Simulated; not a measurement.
**Cl···C2H5···Cl (charge −1): density, localisation and related maps**

Input

```
crystal:
  periodic: [false, false, false]
  atoms:
    - {symbol: Cl, position_ang: [-2.402583, -0.546868, -0.598835]}
    - {symbol: C, position_ang: [-0.323741, -0.232742, 0.440595]}
    - {symbol: C, position_ang: [0.456677, 0.353875, -0.690690]}
    - {symbol: Cl, position_ang: [1.476573, -0.183695, 2.001573]}
    - {symbol: H, position_ang: [-0.334452, -1.290040, 0.621340]}
    - {symbol: H, position_ang: [-0.841097, 0.396059, 1.139575]}
    - {symbol: H, position_ang: [-0.190884, 0.494278, -1.556806]}
    - {symbol: H, position_ang: [1.281425, -0.305877, -0.961979]}
    - {symbol: H, position_ang: [0.878083, 1.315009, -0.394973]}
basis:
  gaussian: {orbitals: "def2-TZVPPD.json"}
total_charge: -1
hamiltonian: {xc: pbe0, dispersion: d4}
output: {orbitals: {seedname: orbitals}}
```

Command:

```sh
dft run in.yaml --threads 4 --pin off --events-out ev --progress --plain --max-ram 9574MiB
```

A transition-state structure; geometry: PBE0-D4/def2-TZVPD.

Level of theory: RKS PBE0-D4/def2-TZVPPD.

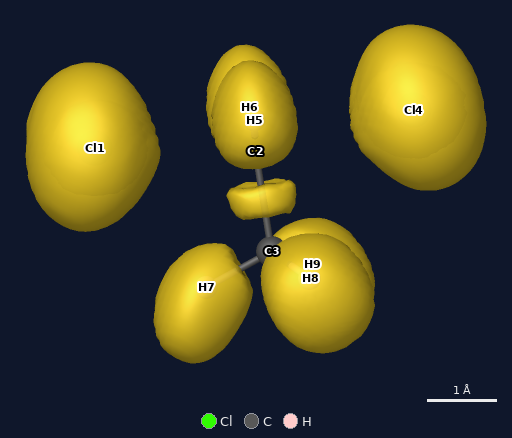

Figure 1. Isosurface of the ELF at 0.8 (yellow), seen across its widest extent. Only the valence region is drawn (cores and ρ < 0.01 e/Å³ removed).

Q: What do the ELF domains correspond to?

A: At this value the surface marks out one region between bonded C–C atoms (shared pairs), five regions around hydrogen nuclei and two regions wrapped around Cl (the valence shell of each). Profiles from the grid: C2···Cl1 (2.35 Å): the ELF peaks at about 0.85 in the valence shell of Cl, 0.8 Å from its nucleus, and is about 0.55 at the midpoint. C–C (1.49 Å): the ELF peaks at about 0.95 between the atoms, as expected for a shared electron pair.

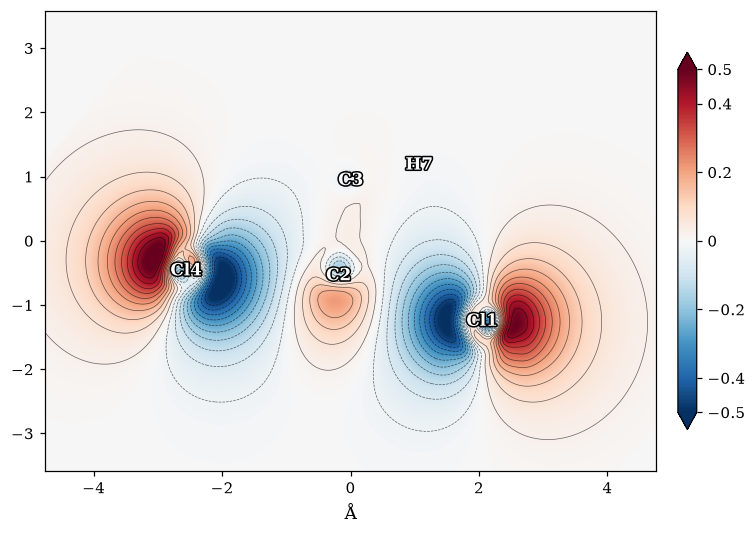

Figure 2. The HOMO on the plane of atoms C2, C3 and H7 (values in Å⁻³ᐟ²; the overall sign is arbitrary).

Q: Describe this orbital and give its energy.

A: It lies mainly on Cl4 (about 50 %) and Cl1 (about 40 %); largely a combination of lone pairs on Cl4 and Cl1. Its energy is −2.72 eV.

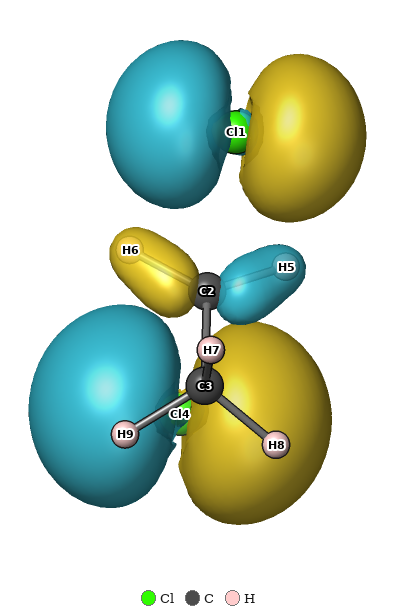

Figure 3. The HOMO−1 at ±0.1 Å⁻³ᐟ² (yellow and cyan are the two phases), seen at an oblique angle.

Q: What is the character of this orbital?

A: It lies mainly on Cl4 (about 65 %) and Cl1 (about 30 %); largely a lone pair of Cl4. Its energy is −3.07 eV.

Time and hardware: the PBE0-D4/def2-TZVPPD run behind this (9 atoms in its input) took 2.9 s on 4 threads of virtual AMD Turin. The host was shared, so the time is rough. The program was a development build.
